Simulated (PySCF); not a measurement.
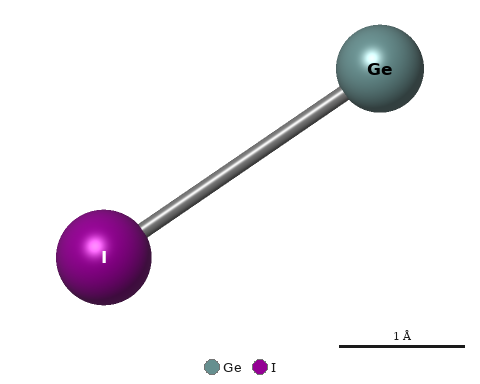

A diatomic species, drawn at its BP86/3-21G (UKS) bond length. State: neutral, doublet. Singly occupied orbitals: π↑. Program: PySCF 2.14.0; non-relativistic.

Give the equilibrium distance, the harmonic wavenumber and the dissociation energy to ground-configuration atoms with BP86/3-21G (UKS); CCSD(T)/3-21G (UHF); HF/3-21G (UHF); HSE06/3-21G (UKS); PBE/3-21G (UKS); r2SCAN/3-21G (UKS).

The species is GeI.

| level | r_e (Å) | ω_e (cm⁻¹) | D_e (eV) |
| --- | --- | --- | --- |
| BP86/3-21G (UKS) | 2.677 | 213 | 3.11 |
| CCSD(T)/3-21G (UHF) | 2.733 | 197 | 2.24 |
| HF/3-21G (UHF) | 2.718 | 201 | 1.47 |
| HSE06/3-21G (UKS) | 2.664 | 217 | 2.90 |
| PBE/3-21G (UKS) | 2.675 | 214 | 3.13 |
| r2SCAN/3-21G (UKS) | 2.662 | 217 | 2.93 |
